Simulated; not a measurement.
# Stack of 1T-CaBr2 under Bi2Te2S quintuple layer, shifted by a third of the diagonal in a perpendicular field, part 2 of 4

What dipole does a perpendicular field induce in the stack of 1T-CaBr2 under Bi2Te2S quintuple layer, shifted by a third of the diagonal, and does the gap follow? A positive field points along +c.

Plane-wave DFT, PBE-D3(BJ), built-in PAW (the session's first sound run).

So far. Step 2 (Relaxing the slab): The lattice constant a goes from 4.260 to 4.226 Å.

### Step 3. Atoms held, field 0, start network

A sawtooth potential applies the field, turning back in the middle of the vacuum. With the dipole correction the typed value is the field outside the slab. The induced dipole is small, so the SCF threshold is tight.

The cell differs from the one that the last finished run ended in (c 57.974 → 31.352 Å).

Contents of input.yaml:

```yaml
crystal:
  lattice:
    - [4.2258395112, 0.0, 0.0]
    - [-2.1129197556, 3.659684369, 0.0]
    - [0.0, 0.0, 31.3520872365]
  atoms:
    - { symbol: Br, position: [0.6666666667, 0.3333333333, 0.2870622275] }
    - { symbol: Ca, position: [0.0, 0.0, 0.3372013264] }
    - { symbol: Br, position: [0.3333333333, 0.6666666667, 0.3870564048] }
    - { symbol: Te, position: [0.6666666667, 0.3333333333, 0.4878272593] }
    - { symbol: Bi, position: [0.0, 0.0, 0.5450608359] }
    - { symbol: S, position: [0.3333333333, 0.6666666667, 0.6002955513] }
    - { symbol: Bi, position: [0.6666666667, 0.3333333333, 0.6555604415] }
    - { symbol: Te, position: [0.0, 0.0, 0.7129377725] }
kpoints:
  mp_grid: { grid: [12, 12, 1] }
  band_path:
    path: [[0, 0, 0], [0.5, 0, 0], [0.33333333, 0.33333333, 0], [0, 0, 0]]
    npoints: 16
hamiltonian:
  xc: pbe
  dispersion: d3bj
scf:
  occupations: { method: fermi_dirac, width: 0.02585 }
  convergence: { dr2_threshold: 1.0e-10 }
efield:
  axis: 3
  dipole_correction: true
  ramp_position: 0.97
  ramp_width: 0.06
  amplitude: 0
output:
  dos: { projected: true, e_range: [-6, 5] }
  bader: true
  write_potential: true
  write_density: true
  volumetric_format: npy
  elf: true
```

Command:

```
$ dft run input.yaml --threads 4 --pin off --max-ram 12288MiB --backend cpu --events-out ev --progress --plain --runs-dir out
```

Numbers of over 12 decimals in the logs are rounded to 6 here.

What it wrote:

```text
[...]
Crystal: 8 atoms, lattice volume = 484.868 Å³
Basis set: ecut = 420 eV, 9435 PW (Γ)
Bands: 56, of which v1, the nominal top of the filled ones, is band 46 counted from 1 (45 counted from 0)
Symmetry: 6 space group operations
[...]
k-points: 19 of 144 (time reversal used)
[...]
SCF iter   1: F=—  HF=-47048.374056 eV  |F-HF|=—  |Δ(HF+E_count)|=         —  Δρ=9.34e-4  dr2=3.52e-2  ethr=1.77e-3  p=0.032 e·Å  D=1.20e-2 V/Å  ΔV_dip=-0.38 eV  dr2_dipole=1.77e-2  V_vac-E_F(+/−)=4.67/5.04 eV  ⟨swp⟩=13.4  Hψ=5824  notcnv=0  defer=6
efield: sawtooth ramp at fractional position 0.9700 (set: `efield.ramp_position`, or a place that a band, a saddle search or an elastic batch's reference lends), width 0.0600; the density the first Hamiltonian is built on has a dipole p = 0.032 e·Å; the dipole correction subtracts the counter field D = 1.20e-2 V/Å, which shifts the + side's vacuum level by -0.38 eV against the − side's; the planar-averaged density in the ramp window peaks in size at 6.9e-6 e/Å³
[...]
SCF iter   2: F=—  HF=-47048.387016 eV  |F-HF|=—  |Δ(HF+E_count)|=   1.30e-2  Δρ=1.41e-3  dr2=1.82e-1  ethr=3.83e-5  p=-0.029 e·Å  D=-1.07e-2 V/Å  ΔV_dip=0.34 eV  dr2_dipole=5.68e-2  V_vac-E_F(+/−)=5.03/4.70 eV  ⟨swp⟩=4.1  Hψ=2418  notcnv=0  defer=78
[...]
SCF iter  12: F=-47048.373731 eV  HF=-47048.373731 eV  |F-HF|=8.73e-11  |Δ(HF+E_count)|=  5.09e-11  Δρ=6.07e-8  dr2=3.56e-11  ethr=1.00e-12  p=-0.009 e·Å  D=-3.39e-3 V/Å  ΔV_dip=0.11 eV  dr2_dipole=3.11e-14  V_vac-E_F(+/−)=4.87/4.77 eV  ⟨swp⟩=10.3  Hψ=3463  notcnv=0
SCF 1 converged in 12 iterations: F = -47048.373731 eV  dr2 = 3.56e-11
[...]
NSCF: frozen V_eff on 49 k-points
efield: sawtooth ramp at fractional position 0.9700 (kept from the solve that this one continues, or follows in the run), width 0.0600; the density the first Hamiltonian is built on has a dipole p = -0.009 e·Å; the dipole correction subtracts the counter field D = -3.39e-3 V/Å, which shifts the + side's vacuum level by +0.11 eV against the − side's; the planar-averaged density in the ramp window peaks in size at 8.8e-7 e/Å³
[...]
SCF converged after 12 iterations
Free energy (F): -47048.373731 eV
[...]
Internal energy: -47048.373731 eV  (E = F + TS)
E sigma→0 (E₀):  -47048.373731 eV
Fermi energy:    1.502061 eV
Dipole field:    D = -0.003386 V/Å  (p = -0.009073 e·Å, saw-weighted, corrected)
Work function:   Φ+ = 4.8719 eV   Φ− = 4.7658 eV
Levels:          The Fermi level and band energies are counted from a zero that moves with the ramp; work functions are not
[...]
--- Band table (eV; the first three rows and the last of 19) ---
  k-point 0: bands = [... 42 lower, 0.4323, 0.6332, 0.7088, 0.7088, 1.9773, 2.8114, 2.8114, 3.5803, ... 6 higher]
  k-point 1: bands = [... 42 lower, 0.3346, 0.3485, 0.6580, 0.9767, 2.3756, 2.8511, 2.9347, 3.7198, ... 6 higher]
  k-point 2: bands = [... 42 lower, 0.0965, 0.5303, 0.5672, 0.7384, 2.5859, 3.2113, 3.4209, 3.8750, ... 6 higher]
  k-point 18: bands = [... 42 lower, -1.1613, -0.3901, 0.4695, 0.4721, 2.9830, 4.0896, 4.1006, 4.6480, ... 6 higher]
--- Bader charges: 8 sites ---
  site symbol  charge [e]  shift [e]
     0     Br     -0.7573     0.0001
     1     Ca      1.5123     0.0002
     2     Br     -0.7641     0.0001
     3     Te     -0.4088     0.0000
     4     Bi      0.8987     0.0000
     5      S     -0.9615     0.0000
     6     Bi      0.9008     0.0000
     7     Te     -0.4202     0.0000
  estimated error of the sums over rays = 4.4e-4 e
```

The job ended after 53 s (4 threads of Arm Neoverse V1, shared host; peak memory 1.5 GiB).

The column dr2 measures how far the density is from self-consistency, as an energy; F and HF (Harris–Foulkes) agree once it is small.

This step gave:

```yaml
gap_on_the_k_mesh: 1.001 eV
dipole_along_the_normal: -0.009073 e·Å
gap_along_the_path: 0.9997 eV
smallest_direct_gap_along_the_path: 1.269 eV
step_between_the_vacuum_levels: 0.1062 eV
ionisation_energy_upper_face: 5.396 eV
electron_affinity_upper_face: 4.397 eV
ionisation_energy_lower_face: 5.290 eV
gap_the_smaller_of_path_and_mesh: 0.9997 eV
```

Running mean over a fixed 2.8 Å (it still follows the layers) of the planar mean; the ramp of the sawtooth is left out. The electron's electrostatic potential energy less the Fermi level by z:

```tsv
z (Å)	electron's electrostatic potential energy less the Fermi level (eV)
4	4.77
6	4.74
8	0.332
10	-5.65
12	-3.69
14	1.74
16	-4.21
18	-5.52
20	-5.85
22	-2.62
24	3.22
26	4.86
28	4.87
```

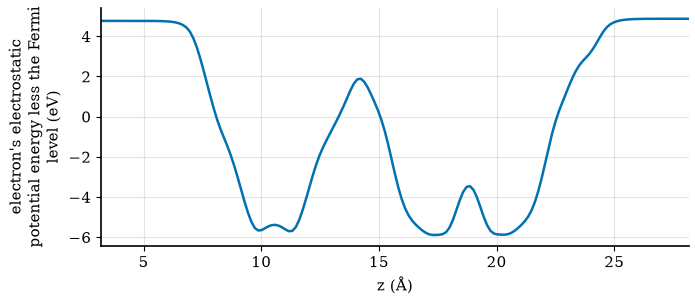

Electron's electrostatic potential energy less the Fermi level, plotted against z.

The density of states has structure finer than the step of the table below, so its rows give means over 0.5 eV, whole bins alone (the curve runs from -6 to 2.46 eV). Peaks (eV: height): -4.46: 13.3, -4.32: 15.7, -3.57: 22.3, -3.41: 17.2, -3.24: 16.4, -1.62: 11.5, -1.42: 13.7.

Density of states against energy, zero at the Fermi level of the run, which the smearing sets inside the gap; means over each step:

```tsv
energy (eV)	density of states (states/eV a cell)
-5.5	0.0290
-5.0	2.42
-4.5	7.55
-4.0	6.44
-3.5	12.9
-3.0	8.19
-2.5	4.76
-2.0	3.23
-1.5	6.64
-1.0	5.39
-0.5	1.42
0.0	0
0.5	0.0397
1.0	0.980
1.5	4.23
2.0	4.37
```

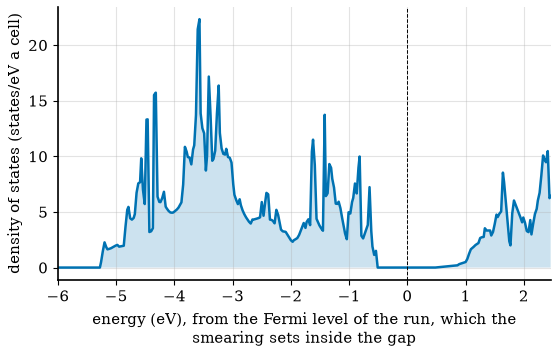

Density of states, plotted against energy.

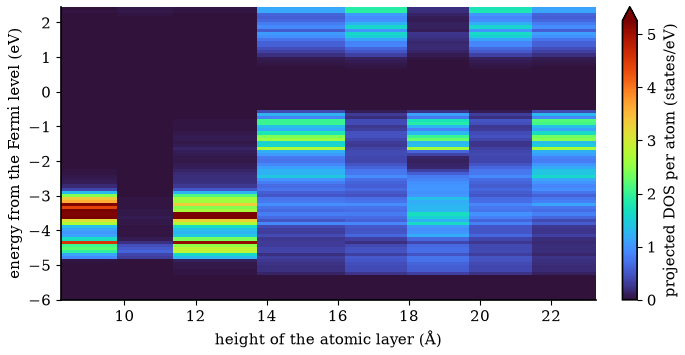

Projected DOS per atom over height of the atomic layer and energy from the Fermi level. Layers: Br Ca Br Te Bi S Bi Te from below.

The electronic bands at the labelled points (eV, zero at the Fermi level of the run, which the smearing sets inside the gap):

```tsv
point	band 43	band 44	band 45	band 46	band 47	band 48	band 49	band 50
Γ	-1.07	-0.87	-0.79	-0.79	0.48	1.31	1.31	2.08
M	-2.23	-1.60	-1.25	-1.22	1.25	2.05	2.07	2.13
K	-2.66	-1.89	-1.03	-1.03	1.48	2.59	2.60	3.15
Γ	-1.07	-0.87	-0.79	-0.79	0.48	1.31	1.31	2.08
```

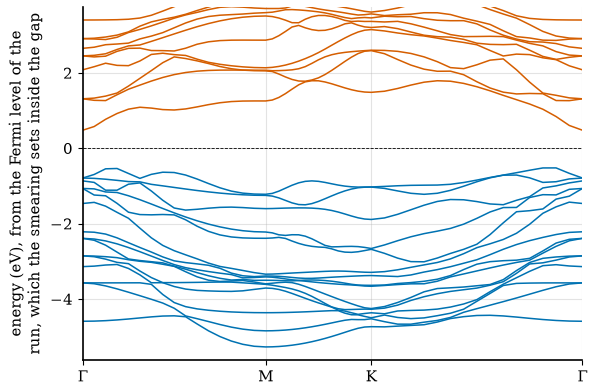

Electronic bands along the path; lines of filled and empty bands in two colours.

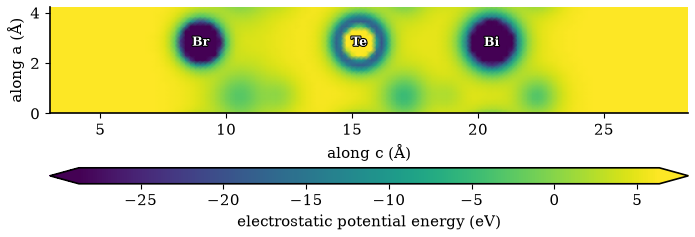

Electrostatic potential energy in the ca plane at fractional y = 0.333, with atoms of Br and Te and Bi within 0.2 Å of it. With pseudopotentials it is smooth inside the atoms' cores, unlike the true potential. The far vacuum is left out of the map.

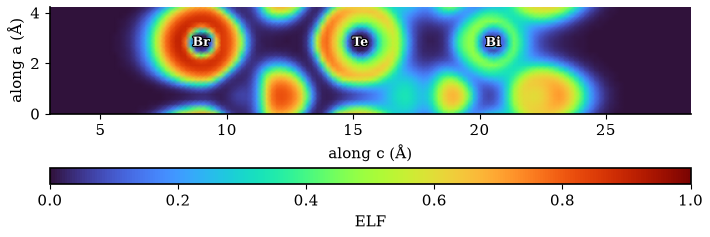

ELF in the ca plane at fractional y = 0.333, with atoms of Br and Te and Bi within 0.2 Å of it. It is the smooth field of the valence electrons, not physical close to the nuclei. The far vacuum is left out of the map.

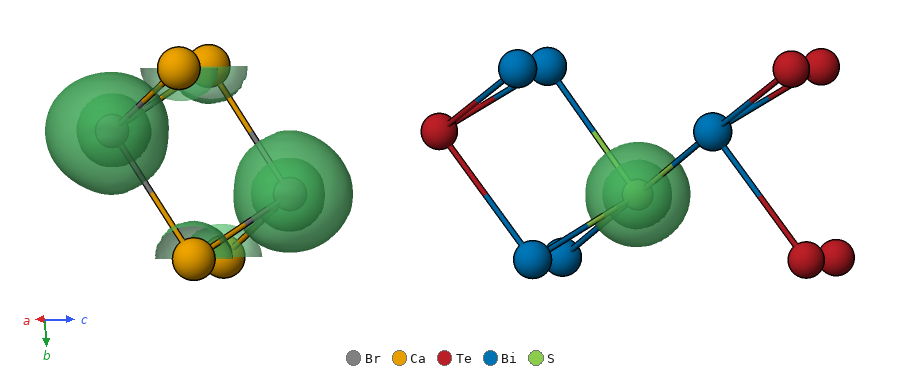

Surface of ELF = 0.82. Bonds to atoms that aren't drawn are left out.

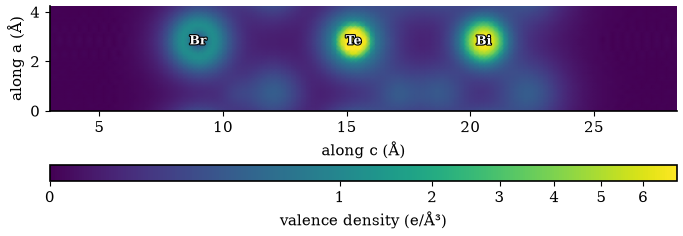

Valence density in the ca plane at fractional y = 0.333, with atoms of Br and Te and Bi within 0.2 Å of it. It is the smooth field of the valence electrons, not physical close to the nuclei. The colour scale is stretched toward low values. The far vacuum is left out of the map.

The gap is 1.00 eV, with the valence edge 5.40 eV and the conduction edge 4.40 eV under the upper vacuum level. Spin-orbit coupling, left out in this run, matters for the bands of elements this heavy.

### Step 4. Single point, field 0.03 V/Å

input.yaml: that of step 3 with these lines changed.

```diff
@@ -30,6 +30,4 @@
   ramp_width: 0.06
-  amplitude: 0
+  amplitude: 0.03
 output:
-  dos: { projected: true, e_range: [-6, 5] }
-  bader: true
   write_potential: true
@@ -37,2 +35 @@
   volumetric_format: npy
-  elf: true
```

What it wrote:

```text
[...]
Crystal: 8 atoms, lattice volume = 484.868 Å³
Basis set: ecut = 420 eV, 9435 PW (Γ)
Bands: 56, of which v1, the nominal top of the filled ones, is band 46 counted from 1 (45 counted from 0)
Symmetry: 6 space group operations
[...]
k-points: 19 of 144 (time reversal used)
[...]
k-point 0: bands = [... 42 lower, 0.4559, 0.6555, 0.7333, 0.7333, 2.0011, 2.8353, 2.8353, 3.6039, ... 6 higher]
  k-point 1: bands = [... 42 lower, 0.3567, 0.3722, 0.6823, 1.0006, 2.3996, 2.8750, 2.9587, 3.7430, ... 6 higher]
  k-point 2: bands = [... 42 lower, 0.1203, 0.5540, 0.5914, 0.7622, 2.6099, 3.2352, 3.4448, 3.8985, ... 6 higher]
  k-point 18: bands = [... 42 lower, -1.1399, -0.3669, 0.4935, 0.4960, 3.0068, 4.1121, 4.1239, 4.6609, ... 6 higher]
[key lines of the parts left out:]
SCF converged after 14 iterations
Free energy (F): -47048.373982 eV
Fermi energy:    1.525926 eV
Dipole field:    D = 0.009620 V/Å  (p = 0.025776 e·Å, saw-weighted, corrected)
```

Run time: 44 s. Hardware: 4 threads; peak memory 1.3 GiB; 2.9 min of CPU time.

The dipole is 0.0258 e·Å, 0.0348 e·Å from its value without field, and the gap 1.000 eV.

### Step 5. Atoms held, field -0.03 V/Å

input.yaml: that of step 4 with these lines changed.

```diff
@@ -30,3 +30,3 @@
   ramp_width: 0.06
-  amplitude: 0.03
+  amplitude: -0.03
 output:
```

What it wrote:

```text
[...]
Crystal: 8 atoms, lattice volume = 484.868 Å³
Basis set: ecut = 420 eV, 9435 PW (Γ)
Bands: 56, of which v1, the nominal top of the filled ones, is band 46 counted from 1 (45 counted from 0)
Symmetry: 6 space group operations
[...]
k-points: 19 of 144 (time reversal used)
[...]
k-point 0: bands = [... 42 lower, 0.4085, 0.6110, 0.6844, 0.6844, 1.9534, 2.7873, 2.7873, 3.5567, ... 6 higher]
  k-point 1: bands = [... 42 lower, 0.3127, 0.3247, 0.6336, 0.9528, 2.3516, 2.8271, 2.9107, 3.6964, ... 6 higher]
  k-point 2: bands = [... 42 lower, 0.0726, 0.5064, 0.5430, 0.7147, 2.5618, 3.1873, 3.3967, 3.8514, ... 6 higher]
  k-point 18: bands = [... 42 lower, -1.1826, -0.4134, 0.4453, 0.4481, 2.9590, 4.0669, 4.0772, 4.6328, ... 6 higher]
[key lines of the parts left out:]
SCF converged after 14 iterations
Free energy (F): -47048.374526 eV
Fermi energy:    1.478144 eV
Dipole field:    D = -0.016393 V/Å  (p = -0.043925 e·Å, saw-weighted, corrected)
```

Run time: 44 s. Hardware: 4 threads; peak memory 1.3 GiB.

The dipole is -0.0439 e·Å, -0.0349 e·Å from its value without field, and the gap 1.000 eV.

### Step 6. Single point, field 0.15 V/Å

input.yaml: that of step 5 with these lines changed.

```diff
@@ -28,5 +28,5 @@
   dipole_correction: true
-  ramp_position: 0.97
-  ramp_width: 0.06
-  amplitude: -0.03
+  ramp_position: 0.9707
+  ramp_width: 0.0644
+  amplitude: 0.15
 output:
```

What it wrote:

```text
[...]
Crystal: 8 atoms, lattice volume = 484.868 Å³
Basis set: ecut = 420 eV, 9435 PW (Γ)
Bands: 56, of which v1, the nominal top of the filled ones, is band 46 counted from 1 (45 counted from 0)
Symmetry: 6 space group operations
[...]
k-points: 19 of 144 (time reversal used)
[...]
k-point 0: bands = [... 42 lower, 0.5410, 0.7370, 0.8230, 0.8230, 2.0876, 2.9223, 2.9223, 3.6874, ... 6 higher]
  k-point 1: bands = [... 42 lower, 0.4371, 0.4577, 0.7717, 1.0878, 2.4865, 2.9615, 3.0456, 3.8245, ... 6 higher]
  k-point 2: bands = [... 42 lower, 0.2065, 0.6400, 0.6799, 0.8491, 2.6969, 3.3221, 3.5309, 3.9770, ... 6 higher]
  k-point 18: bands = [... 42 lower, -1.0621, -0.2822, 0.5811, 0.5830, 3.0932, 4.1888, 4.2076, 4.6135, ... 6 higher]
[key lines of the parts left out:]
SCF converged after 16 iterations
Free energy (F): -47048.385437 eV
Fermi energy:    1.612761 eV
Dipole field:    D = 0.061633 V/Å  (p = 0.165148 e·Å, saw-weighted, corrected)
```

Run time: 46 s. Hardware: 4 threads; peak memory 1.3 GiB.

The dipole is 0.165 e·Å, 0.174 e·Å from its value without field, and the gap 0.999 eV.

### Step 7. Atoms held, field 0.25 V/Å

input.yaml: that of step 6 with these lines changed.

```diff
@@ -30,3 +30,3 @@
   ramp_width: 0.0644
-  amplitude: 0.15
+  amplitude: 0.25
 output:
```

What it wrote:

```text
[...]
Crystal: 8 atoms, lattice volume = 484.868 Å³
Basis set: ecut = 420 eV, 9435 PW (Γ)
Bands: 56, of which v1, the nominal top of the filled ones, is band 46 counted from 1 (45 counted from 0)
Symmetry: 6 space group operations
[...]
k-points: 19 of 144 (time reversal used)
[...]
k-point 0: bands = [... 42 lower, 0.6117, 0.8070, 0.8991, 0.8991, 2.1602, 2.9953, 2.9953, 3.7494, ... 6 higher]
  k-point 1: bands = [... 42 lower, 0.5061, 0.5288, 0.8474, 1.1614, 2.5594, 3.0338, 3.1186, 3.8824, ... 6 higher]
  k-point 2: bands = [... 42 lower, 0.2786, 0.7119, 0.7547, 0.9230, 2.7698, 3.3950, 3.6019, 3.9382, ... 6 higher]
  k-point 18: bands = [... 42 lower, -0.9894, -0.2107, 0.6549, 0.6563, 3.1654, 4.2436, 4.2773, 4.5593, ... 6 higher]
[key lines of the parts left out:]
SCF converged after 16 iterations
Free energy (F): -47048.407759 eV
Fermi energy:    1.685884 eV
Dipole field:    D = 0.104972 V/Å  (p = 0.281278 e·Å, saw-weighted, corrected)
```

It took 47 s on 4 threads; peak memory 1.3 GiB; 3.1 min of CPU time.

The dipole is 0.281 e·Å, 0.290 e·Å from its value without field, and the gap 0.998 eV.

### Step 8. Single point, field -0.25 V/Å

input.yaml: that of step 7 with these lines changed.

```diff
@@ -30,4 +30,6 @@
   ramp_width: 0.0644
-  amplitude: 0.25
+  amplitude: -0.25
 output:
+  dos: { projected: true, e_range: [-6, 5] }
+  bader: true
   write_potential: true
@@ -35 +37,2 @@
   volumetric_format: npy
+  elf: true
```

What it wrote:

```text
[...]
Crystal: 8 atoms, lattice volume = 484.868 Å³
Basis set: ecut = 420 eV, 9435 PW (Γ)
Bands: 56, of which v1, the nominal top of the filled ones, is band 46 counted from 1 (45 counted from 0)
Symmetry: 6 space group operations
[...]
k-points: 19 of 144 (time reversal used)
[...]
--- Bader charges: 8 sites ---
  site symbol  charge [e]  shift [e]
     0     Br     -0.7492     0.0001
     1     Ca      1.5124     0.0002
     2     Br     -0.7669     0.0001
     3     Te     -0.3916     0.0000
     4     Bi      0.8927     0.0000
     5      S     -0.9614     0.0000
     6     Bi      0.9061     0.0000
     7     Te     -0.4421     0.0000
  estimated error of the sums over rays = 3.8e-4 e
[key lines of the parts left out:]
SCF converged after 15 iterations
Free energy (F): -47048.412317 eV
Fermi energy:    1.313820 eV
Dipole field:    D = -0.111850 V/Å  (p = -0.299707 e·Å, saw-weighted, corrected)
```

It took 57 s on 4 threads; peak memory 1.5 GiB; 3.8 min of CPU time.

The dipole is -0.300 e·Å, -0.291 e·Å from its value without field, and the gap 0.998 eV.

### Step 9. Response, atoms held

This step: plane-wave DFT, PBE-D3(BJ), built-in PAW; response to a field along the normal, atoms held.

The dipoles give the slope, and the difference of two potentials shows where the field is screened.

Numbers from this step:

| Property | Result |
| --- | --- |
| equivalent conductor thickness p/(ε₀AE) | 13.59 Å |
| distance between the outer atoms | 13.35 Å |

Table of dipole of the cell by applied field:

```tsv
applied field (V/Å)	dipole of the cell (e·Å)
-0.250	-0.300
-0.030	-0.0439
0.000	-0.00907
0.030	0.0258
0.150	0.165
0.250	0.281
```

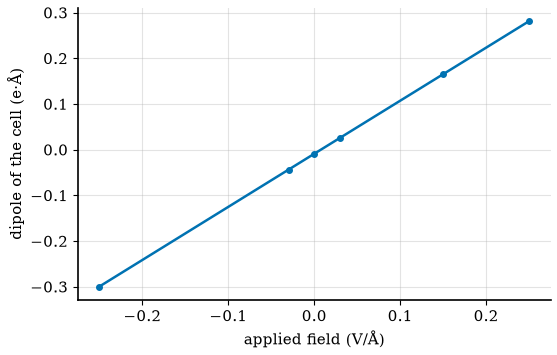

Dipole of the cell against applied field.

Local field over the applied field, running mean. From the potentials at -0.03 and 0.03 V/Å; running mean over 2.5 Å. Local field over applied field against z:

```tsv
z (Å)	local field over applied field
5.0	0.998
7.5	0.709
10.0	0.249
12.5	0.310
15.0	0.170
17.5	0.0372
20.0	0.0421
22.5	0.142
25.0	0.905
```

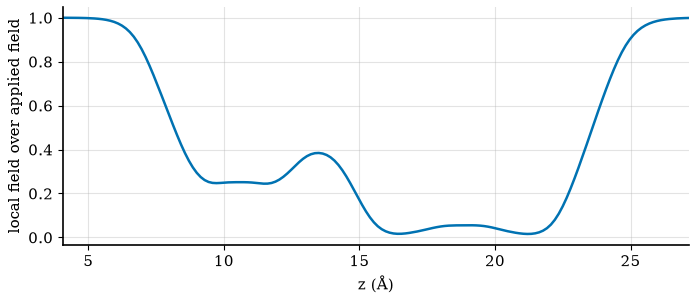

Local field over applied field, plotted against z.

The induced electron density oscillates, so the rows of the table below give means over windows of 3.19 Å about each position, cut where the curve ends. Its maxima inside the range that stand out by 2 % of the span (Å: e/Å³ per V/Å): 8.0: 0.00337, 11.2: 0.00128, 14.4: 0.00251, 18.4: 7.0e-5, 20.8: 6.7e-4. Its minima: 9.9: -0.00134, 12.9: -0.00235, 16.8: -6.3e-4, 19.4: -7.5e-5, 23.5: -0.00335.

Electrons, planar mean, per unit field. Induced electron density against z; means over each step:

```tsv
z (Å)	induced electron density (e/Å³ per V/Å)
5.66	2.1e-4
8.85	9.5e-4
12.04	-3.8e-4
15.23	9.3e-4
18.42	-8.1e-5
21.61	-3.9e-4
24.80	-0.00123
```

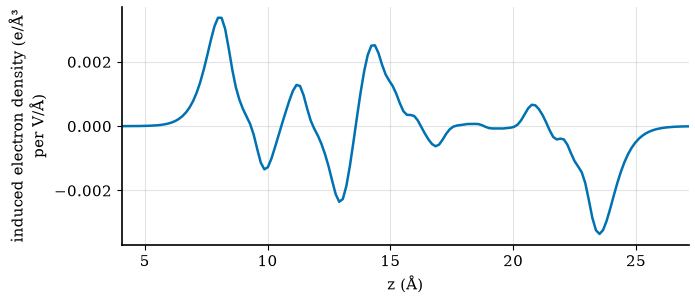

Induced electron density, plotted against z.

The smaller of the gaps on the path and on the k-mesh, counted as 0 under 0.03 eV. The gap stays at 0.999 eV for applied field from -0.25 to 0.25 V/Å.

By hand: between -0.03 and 0.03 V/Å the dipole changes by 0.06970 e·Å, a slope of 1.162 e·Å²/V. A perfect conductor of thickness t has p = ε₀AEt, so t = 180.95 × 1.162 / 15.465 = 13.59 Å (e/ε₀ = 180.95 V·Å, A in Å²).

The induced dipole is that of a conductor 13.59 Å thick.

[end of part 2 of 4]

[Logs are printed without paths, hosts, clocks, repeated set-up lines and the standing remarks that a program may print on its own settings, such as how far it seeks lower states.]

[Hosts, paths, dates, database ids (printed as entryN), source tags and the programs' standing remarks are cut or masked in the printed files.]

[Maps of the electrostatic potential energy from the program leave out the sawtooth potential of an applied field or a dipole correction, so their vacuum need not be flat; planar profiles and work functions include it.]
